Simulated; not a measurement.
**How many bands does the GW gap of TeWS (2H monolayer) need?**

How do accuracy and time trade against each other in G0W0 on TeWS (2H monolayer)?

Program: an electronic-structure code. Level of theory: G0W0 on PBE, plane waves, PAW; PAW set soft_1. Results are calculated unless marked as measured.

**1. The starting structure**

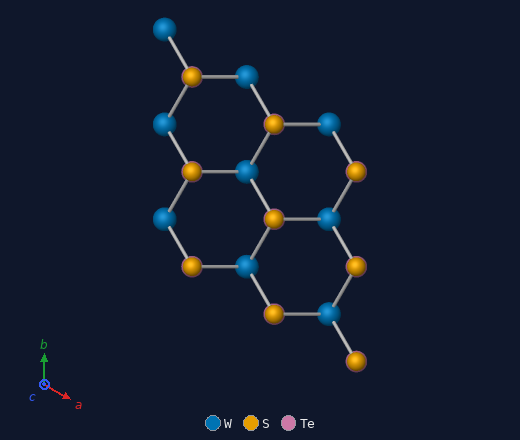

The cell as given, from above (tungsten blue, sulfur orange, tellurium pink). 3×3×1 cells are drawn.

The cell holds 3 atoms: 1 W, 1 S and 1 Te. Its edges and angles: a = 3.329 Å, b = 3.329 Å, c = 30.000 Å, α = 90.0°, β = 90.0°, γ = 120.0°. Vacuum lies along c.

The structure was relaxed with PBE-D3(BJ). The runs that relaxed it are not among those shown. Spin-orbit coupling is left out unless a step names it. The Coulomb interaction is cut off across the vacuum.

**2. 141 empty bands, screening to 36 eV**

Now the one-shot GW correction: screening in the RPA, then the self-energy of the levels asked for. This step takes PAW set soft_1 files.

Input file input.yaml:

```yaml
crystal:
  lattice:
    - [3.3292565399, 0.0, 0.0]
    - [-1.6646282699, 2.8832207392, 0.0]
    - [0.0, 0.0, 30.0]
  atoms:
    - { symbol: W, position: [0.3333333333, 0.6666666667, 0.5071854417] }
    - { symbol: S, position: [0.6666666667, 0.3333333333, 0.5567934964] }
    - { symbol: Te, position: [0.6666666667, 0.3333333333, 0.4432065036] }
  periodic: [true, true, false]
kpoints:
  mp_grid: { grid: [6, 6, 1] }
hamiltonian:
  xc: pbe
  pseudopotentials: { kind: paw, paw: { folder: soft_1 } }
scf:
  occupations: { method: fixed }
gw:
  n_empty_bands: 141
  ecut_chi: 36
  qp_bands: [v2, c2]
  qp_kpoints: band_edges
  screening: { model: contour_deformation }
```

On the command line:

```bash
$ dft run input.yaml --threads 4 --pin off --max-ram 17510MiB --backend cpu --events-out ev --progress --plain --runs-dir out
```

Numbers of over 12 decimals in the logs are rounded to 6 here.

What it wrote:

```text
Engine: dft, aarch64-unknown-linux-gnu
Pseudopotentials: kind: paw
Pseudopotential: W, paw, valence charge 14, recommended cutoff 420 eV (normal), soft_1/W.paw
Pseudopotential: S, paw, valence charge 6, recommended cutoff 420 eV (normal), soft_1/S.paw
Pseudopotential: Te, paw, valence charge 16, recommended cutoff 420 eV (normal), soft_1/Te.paw
Functional definition: PBE
  parameter kappa = 0.804
  parameter beta = 0.066725
  exchange = pbe_x(kappa = kappa, mu = beta*pi^2/3)
  correlation = pbe_c(beta = beta)
Crystal: 3 atoms, lattice volume = 287.969 Å³
Basis set: ecut = 420 eV, 5705 PW (Γ)
Bands: 22, of which v1, the nominal top of the filled ones, is band 18 counted from 1 (17 counted from 0)
Symmetry: 6 space group operations
Space group: P3m1 (ITA 156), of the structure as read, at distance tolerance 6.6e-5 Å
k-points: 7 of 36 (time reversal used)
Non-local potential: W, projectors of the file, l = 0: 3, l = 1: 2, l = 2: 2, l = 3: 1
Non-local potential: S, projectors of the file, l = 0: 2, l = 1: 2, l = 2: 1
Non-local potential: Te, projectors of the file, l = 0: 2, l = 1: 2, l = 2: 2, l = 3: 1
PAW form: soft (Blöchl's): semilocal exchange-correlation on the pseudo side does not see the compensation charge
PAW one-centre angular grid: W, 590 points (default); XC on 64 Gauss nodes
PAW one-centre angular grid: S, 110 points (default); XC on 64 Gauss nodes
PAW one-centre angular grid: Te, 590 points (default); XC on 64 Gauss nodes
Initial density: superposition of atomic densities (neutral atoms: chi_scale 0, normalization atom)
Initial wavefunctions: pseudopotential atomic-orbital guess
Functional: x = pbe(κ = 0.804, μ = 0.219515), c = pbe(β = 0.066725)
SCF iter   1: F=—  HF=-18269.649762 eV  |F-HF|=—  |Δ(HF+E_count)|=         —  Δρ=1.73e-2  dr2=3.63e0  ethr=3.10e-3  ⟨swp⟩=7.3  Hψ=923  notcnv=0  defer=14
preconditioner: auto → Resta (q_TF=auto, 1.929 Å⁻¹)  ε∞=2.3  [insulator: Δε(μ)=1.438 eV  Ē_g=8.157 eV  n_scr=18 (ndim 8)  ℏωp=9.3 eV  f_vac=0.748  ε∞_Penn≈2.3  vacuum switching on, ρ_ref=4.8e-3 e/Å³]
SCF iter   2: F=—  HF=-18269.880245 eV  |F-HF|=—  |Δ(HF+E_count)|=   2.30e-1  Δρ=1.59e-2  dr2=8.96e0  ethr=3.10e-3  ⟨swp⟩=7.0  Hψ=532  notcnv=0  defer=11  recentre
SCF iter   3: F=—  HF=-18269.274370 eV  |F-HF|=—  |Δ(HF+E_count)|=   6.06e-1  Δρ=1.05e-2  dr2=9.66e-1  ethr=3.10e-3  ⟨swp⟩=5.9  Hψ=423  notcnv=0  defer=13
SCF iter   4: F=—  HF=-18269.138903 eV  |F-HF|=—  |Δ(HF+E_count)|=   1.35e-1  Δρ=2.75e-3  dr2=1.35e-2  ethr=2.68e-3  ⟨swp⟩=3.3  Hψ=297  notcnv=0  defer=12
SCF iter   5: F=—  HF=-18269.139002 eV  |F-HF|=—  |Δ(HF+E_count)|=   9.90e-5  Δρ=7.49e-4  dr2=1.76e-3  ethr=3.76e-5  ⟨swp⟩=4.1  Hψ=398  notcnv=0  defer=14
SCF iter   6: F=—  HF=-18269.138890 eV  |F-HF|=—  |Δ(HF+E_count)|=   1.12e-4  Δρ=1.83e-4  dr2=1.13e-4  ethr=4.88e-6  ⟨swp⟩=3.6  Hψ=346  notcnv=0  defer=14
SCF iter   7: F=—  HF=-18269.138907 eV  |F-HF|=—  |Δ(HF+E_count)|=   1.74e-5  Δρ=7.48e-5  dr2=2.88e-5  ethr=3.15e-7  ⟨swp⟩=3.1  Hψ=316  notcnv=0  defer=14
SCF iter   8: F=—  HF=-18269.138910 eV  |F-HF|=—  |Δ(HF+E_count)|=   3.35e-6  Δρ=5.50e-5  dr2=2.75e-5  ethr=8.00e-8  ⟨swp⟩=3.1  Hψ=295  notcnv=0  defer=14
SCF iter   9: F=—  HF=-18269.138907 eV  |F-HF|=—  |Δ(HF+E_count)|=   2.93e-6  Δρ=1.40e-5  dr2=1.45e-6  ethr=7.64e-8  ⟨swp⟩=2.4  Hψ=195  notcnv=0  defer=14
SCF iter  10: F=-18269.138907 eV  HF=-18269.138907 eV  |F-HF|=4.29e-8  |Δ(HF+E_count)|=   8.83e-9  Δρ=4.69e-6  dr2=7.09e-8  ethr=2.78e-10  ⟨swp⟩=12.4  Hψ=1266  notcnv=0
SCF 1 converged in 10 iterations: F = -18269.138907 eV  dr2 = 7.09e-8
  greatest PAW one-centre occupation: 0.999 electrons in one spin orbital (limit 2), on the W atom at site 0 (counted from 0), in its partial waves of l = 0
NSCF: frozen V_eff on 7 k-points
G₀W₀ screening: q 1/7
[... further progress lines ...]
SCF converged after 10 iterations
Free energy (F): -18269.138907 eV
Harris-Foulkes:  -18269.138907 eV  (|F-HF|=4.29e-8)
Internal energy: -18269.138907 eV  (E = F + TS)
E sigma→0 (E₀):  -18269.138907 eV
Fermi energy:    -5.040643 eV
--- Per-component energies (eV) ---
  E_band       = -1018.563709
  E_kinetic    = 701.043111
  E_local      = -74542.647824  (includes V_loc(G=0)·N_el)
  E_nonlocal   = 76.083490
  E_hartree    = 36866.222294
  E_xc         = -479.081045
  E_vxc        = -416.135134  (∫ρ·V_xc dr)
  E_paw        = -13858.460305  (= ΣΔE_a)
  E_vpaw       = -569.338003  (= ΣTr[D̂ρ^β])
  E_aug_tail   = 0.000235  (compensation charges beyond the density's cutoff)
  E_ewald      = 32967.701138
  E_smearing   = -0.000000  (= −TS)
  E_closure    = -0.000000  (closes the sum)
  Σ components = -18269.138907   (vs F -18269.138907, Δ=0.00e0)
--- Band table (eV; the first three rows and the last of 7) ---
  k-point 0: bands = [... 14 lower, -7.8089, -5.8757, -5.8757, -5.0406, -2.2733 (-2.2733°), -2.2733 (-2.2733°), -1.4335, -1.2296]
  k-point 1: bands = [... 14 lower, -7.7311, -6.6027, -6.1316, -5.3094, -2.9609, -2.3174, -2.2893, -1.3416]
  k-point 2: bands = [... 14 lower, -8.0011, -7.2186, -6.0939, -5.9095, -3.4129, -2.7989, -1.6510, -0.8980]
  k-point 6: bands = [... 14 lower, -8.6826, -8.5128, -7.2454, -5.2910, -3.6184, -2.5828, -1.6385, -0.3217]
  ° read free of the cell's end (the report's vacuum.weakly_bound_levels)
--- G₀W₀: contour deformation, 7 samples at zero and on the imaginary axis and 2 off it, 36 q-points, 141 empty bands' worth ---
  eigenvalues of the whole cell's RPA ε∞ on this k-mesh (on a slab, of 1 + 4πα/V) = 1.1845, 4.5084, 4.5084; static W/v taken at q = 0 is 0.431372
  gw.qp_kpoints: band_edges: 7 of 7 stored k-points solved, in 1 pass; an edge of the gap read off the rows below is read off those points alone
    ik  band        ε_KS         Σx   Σc(E_QP)       V_xc       Z   E_QP_lin       E_QP  E_QP is
     0    17     -5.8757   -19.7018     1.3922   -18.5785  0.7320    -5.6087    -5.6069  root
     0    18     -5.0406   -17.6690     1.1605   -16.6344  0.7313    -4.9150    -4.9147  root
     0    19     -2.2733   -13.7758    -3.4926   -18.2057  0.7248    -1.2979    -1.3361  root
     0    20     -2.2733   -13.7758    -3.4926   -18.2057  0.7248    -1.2979    -1.3361  root
     1    17     -6.1316   -19.2943     1.5178   -17.9965  0.7294    -5.9129    -5.9116  root
     1    18     -5.3094   -18.3374     1.4165   -17.0754  0.7277    -5.1555    -5.1549  root
     1    19     -2.9609   -12.4867    -3.1569   -16.4513  0.7429    -2.1269    -2.1531  root
     1    20     -2.3174   -13.2435    -3.6462   -17.7704  0.7316    -1.4056    -1.4367  root
     2    17     -6.0939   -18.1254     1.7478   -16.4745  0.7169    -5.9974    -5.9971  root
     2    18     -5.9095   -18.3847     1.6296   -16.9034  0.7394    -5.7618    -5.7612  root
     2    19     -3.4129   -13.1059    -3.2840   -17.1848  0.7380    -2.5949    -2.6179  root
     2    20     -2.7989   -14.9051    -3.4617   -19.2781  0.7245    -1.8506    -1.8877  root
     3    17     -5.9719   -17.6193     1.7307   -15.9285  0.7253    -5.9320    -5.9319  root
     3    18     -5.6879   -17.5728     1.6947   -15.9796  0.7475    -5.5867    -5.5865  root
     3    19     -2.8943   -12.5341    -3.6012   -16.8889  0.7308    -2.1152    -2.1407  root
     3    20     -2.7431   -16.3107    -3.8555   -21.1354  0.7140    -1.7293    -1.7739  root
     4    17     -6.7270   -17.6896     1.9311   -15.7703  0.7295    -6.7152    -6.7152  root
     4    18     -5.5023   -18.6900     1.5140   -17.3503  0.7294    -5.3288    -5.3280  root
     4    19     -3.6704   -13.1612    -2.9802   -16.9353  0.7429    -2.8560    -2.8765  root
     4    20     -2.7826   -14.0476    -3.5931   -18.5180  0.7269    -1.8705    -1.9054  root
     5    17     -7.0659   -18.1539     2.4863   -15.6281  0.7198    -7.1055    -7.1054  root
     5    18     -5.5199   -17.9434     1.2313   -16.8698  0.7320    -5.3629    -5.3623  root
     5    19     -3.3049   -13.7609    -3.2452   -17.8116  0.7335    -2.4752    -2.4994  root
     5    20     -2.5443   -15.6566    -3.9477   -20.5450  0.7113    -1.5583    -1.6037  root
     6    17     -7.2454   -18.8158     2.6100   -16.2027  0.7157    -7.2485    -7.2485  root
     6    18     -5.2910   -17.8058     0.8064   -17.1908  0.7339    -5.1005    -5.0997  root
     6    19     -3.6184   -15.2560    -3.2360   -19.3908  0.7292    -2.6907    -2.7196  root
     6    20     -2.5828   -13.0440    -3.4982   -17.3695  0.7333    -1.7268    -1.7555  root
```

Wall time 33 s (4 threads of Arm Neoverse V2, shared host); peak memory 1.2 GiB.

Numbers from this step:

```
bands summed                                 : 159
plane waves in the screening matrix          : 155
q-points in the mesh                         : 36
G0W0 gap on the mesh                         : 2.038 eV
k of the valence top                         : 0, 0, 0
k of the conduction bottom                   : 0.1667, 0.1667, 0
starting gap on the mesh                     : 1.370 eV
Z at the valence top                         : 0.7313
Z at the conduction bottom                   : 0.7429
least direct G0W0 gap on the computed points : 2.380 eV
```

The gap on the mesh goes from 1.37 eV to 2.04 eV, a correction of +0.67 eV. Between the two edge states, bare exchange in place of the xc potential would open the gap by 4.81 eV, and correlation takes back 4.14 eV.

**3. 342 empty bands, screening to 65 eV**

Another rung: the empty bands reach about as high as the screening cutoff, so the two stay in balance.

Edit input.yaml of step 2 so:

```diff
@@ -17,5 +17,6 @@
   occupations: { method: fixed }
+  convergence: { dr2_threshold: 1.0e-10 }
 gw:
-  n_empty_bands: 141
-  ecut_chi: 36
+  n_empty_bands: 342
+  ecut_chi: 65.0
   qp_bands: [v2, c2]
```

What it wrote:

```text
[...]
Crystal: 3 atoms, lattice volume = 287.969 Å³
Basis set: ecut = 420 eV, 5705 PW (Γ)
Bands: 22, of which v1, the nominal top of the filled ones, is band 18 counted from 1 (17 counted from 0)
[... 1 set-up line as in the run before ...]
[...]
k-points: 7 of 36 (time reversal used)
[...]
SCF iter   1: F=—  HF=-18269.649762 eV  |F-HF|=—  |Δ(HF+E_count)|=         —  Δρ=1.73e-2  dr2=3.63e0  ethr=3.10e-3  ⟨swp⟩=7.3  Hψ=923  notcnv=0  defer=14
[...]
SCF iter  14: F=-18269.138907 eV  HF=-18269.138907 eV  |F-HF|=3.64e-11  |Δ(HF+E_count)|=  3.64e-12  Δρ=3.06e-8  dr2=4.50e-12  ethr=1.00e-12  ⟨swp⟩=11.6  Hψ=912  notcnv=0
SCF 1 converged in 14 iterations: F = -18269.138907 eV  dr2 = 4.50e-12
[...]
NSCF: frozen V_eff on 7 k-points
G₀W₀ screening: q 1/7
[... further progress lines ...]
SCF converged after 14 iterations
Free energy (F): -18269.138907 eV
[...]
Internal energy: -18269.138907 eV  (E = F + TS)
E sigma→0 (E₀):  -18269.138907 eV
Fermi energy:    -5.040482 eV
[...]
--- Band table (eV; the first three rows and the last of 7) ---
  k-point 0: bands = [... 14 lower, -7.8087, -5.8756, -5.8756, -5.0405, -2.2732 (-2.2732°), -2.2732 (-2.2732°), -1.4334, -1.2295]
  k-point 1: bands = [... 14 lower, -7.7309, -6.6025, -6.1314, -5.3092, -2.9608, -2.3173, -2.2892, -1.3415]
  k-point 2: bands = [... 14 lower, -8.0009, -7.2185, -6.0938, -5.9093, -3.4127, -2.7988, -1.6508, -0.8979]
  k-point 6: bands = [... 14 lower, -8.6824, -8.5127, -7.2453, -5.2909, -3.6182, -2.5827, -1.6384, -0.3215]
  ° read free of the cell's end (the report's vacuum.weakly_bound_levels)
[...]
0    17     -5.8756   -19.7019     1.0630   -18.5785  0.7247    -5.9360    -5.9359  root
     0    18     -5.0405   -17.6690     0.8818   -16.6345  0.7239    -5.1938    -5.1932  root
     0    19     -2.2732   -13.7759    -3.8014   -18.2057  0.7160    -1.6300    -1.6448  root
     0    20     -2.2732   -13.7759    -3.8014   -18.2057  0.7160    -1.6300    -1.6448  root
     1    17     -6.1314   -19.2943     1.1939   -17.9965  0.7223    -6.2356    -6.2353  root
     1    18     -5.3092   -18.3375     1.1269   -17.0755  0.7200    -5.4448    -5.4443  root
     1    19     -2.9608   -12.4868    -3.4553   -16.4514  0.7367    -2.4424    -2.4515  root
     1    20     -2.3173   -13.2435    -3.9307   -17.7705  0.7243    -1.7076    -1.7211  root
[...]
6    17     -7.2453   -18.8158     2.3294   -16.2028  0.7093    -7.5296    -7.5289  root
     6    18     -5.2909   -17.8059     0.5060   -17.1908  0.7274    -5.4002    -5.3999  root
     6    19     -3.6182   -15.2560    -3.5562   -19.3909  0.7210    -3.0293    -3.0394  root
     6    20     -2.5827   -13.0440    -3.7748   -17.3695  0.7269    -2.0205    -2.0319  root
```

It took 2.3 min on 4 threads; peak memory 2.9 GiB.

Numbers from this step:

```yaml
bands_summed: 360
plane_waves_in_the_screening_matrix: 339
q_points_in_the_mesh: 36
g0w0_gap_on_the_mesh: 2.031 eV
k_of_the_valence_top: 0, 0, 0
k_of_the_conduction_bottom: 0.1667, 0.1667, 0
starting_gap_on_the_mesh: 1.370 eV
z_at_the_valence_top: 0.7239
z_at_the_conduction_bottom: 0.7366
least_direct_g0w0_gap_on_the_computed_points: 2.360 eV
```

Against the run with 6×6×1 mesh, 141 empty bands, screening to 36 eV, PAW set soft_1 files, the gap moves by −0.007 eV.

**4. Convergence and cost**

Times are wall times on 4 threads of Arm Neoverse V2, shared host, good to a factor of about two.

```csv
mesh,files,frequency,bands summed,cutoff (eV),start (eV),G0W0 (eV),time,host memory (GiB)
6×6×1,PAW set soft_1,contour deformation,159,36,1.370,2.038,33 s,1.2
6×6×1,PAW set soft_1,contour deformation,360,65,1.370,2.031,2.3 min,2.9
```

The parts of the quasiparticle energy at the two band edges (eV; QP = start + Σx + Σc − Vxc):

```csv
run,edge,start,Σx,Σc,Vxc,Z,QP
159 bands,valence top,-5.04,-17.67,1.16,-16.63,0.73,-4.91
159 bands,conduction bottom,-3.67,-13.16,-2.98,-16.94,0.74,-2.88
360 bands,valence top,-5.04,-17.67,0.88,-16.63,0.72,-5.19
360 bands,conduction bottom,-3.67,-13.16,-3.27,-16.94,0.74,-3.16
```

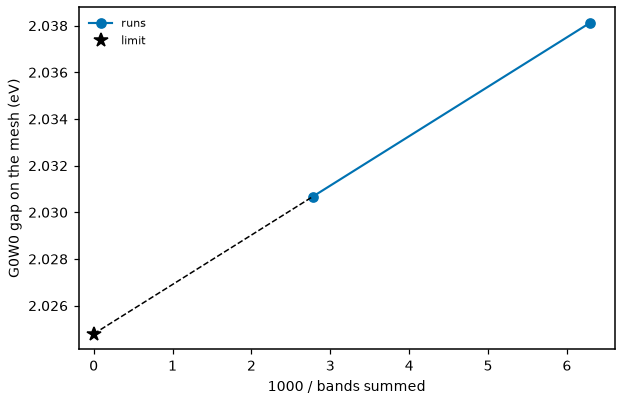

The gap against one over the number of bands; the dashed line carries the two highest rungs to the limit.

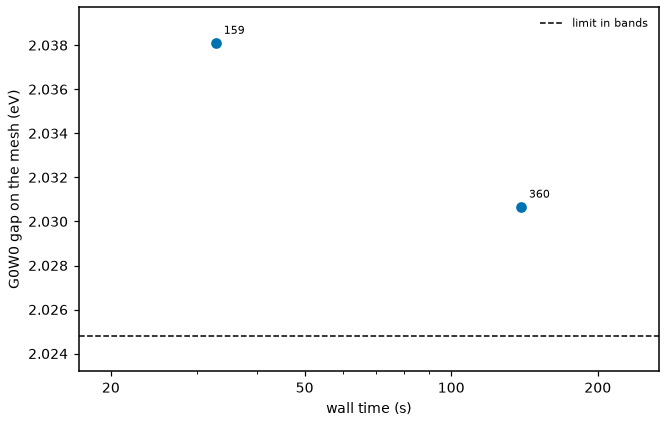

Result against wall time.

**5. Results**

```yaml
159_bands_36_ev: 2.038 eV
360_bands_65_ev: 2.031 eV
estimated_limit_in_bands_and_cutoff: 2.02 eV
mesh_and_start: 6×6×1, PBE
```

A line in one over the bands through the two rungs gives 2.02 eV, −0.01 eV from the top rung; with two points alone it is an unchecked estimate. The rungs stand 0.01 eV (159 bands) and 0.01 eV (360 bands) from it. From 159 to 360 bands the gap moves by −0.01 eV while the time grows 4.2-fold. Σc changes by −0.28 eV at the valence top and −0.29 eV at the conduction bottom, so the levels themselves move more than the gap between them. The mesh in the plane is coarse for a sheet; gap and any exciton binding can still move on denser ones. The many-body steps are scalar-relativistic: spin-orbit coupling is not in them.

[Paths, hosts, dates, memory and timing lines, banners, echoed tables and standing remarks are left out of the program output.]

[Logs are printed without paths, hosts, clocks, repeated set-up lines and the standing remarks that a program may print on its own settings, such as how far it seeks lower states.]

[Runs of the session that timed out or met a known fault of the program may be left out.]

[Cells called generated may have been cut or substituted from an entry of the Crystallography Open Database or the Materials Project.]

[Hosts, paths, dates, database ids (printed as entryN), source tags and the programs' standing remarks are cut or masked in the printed files.]
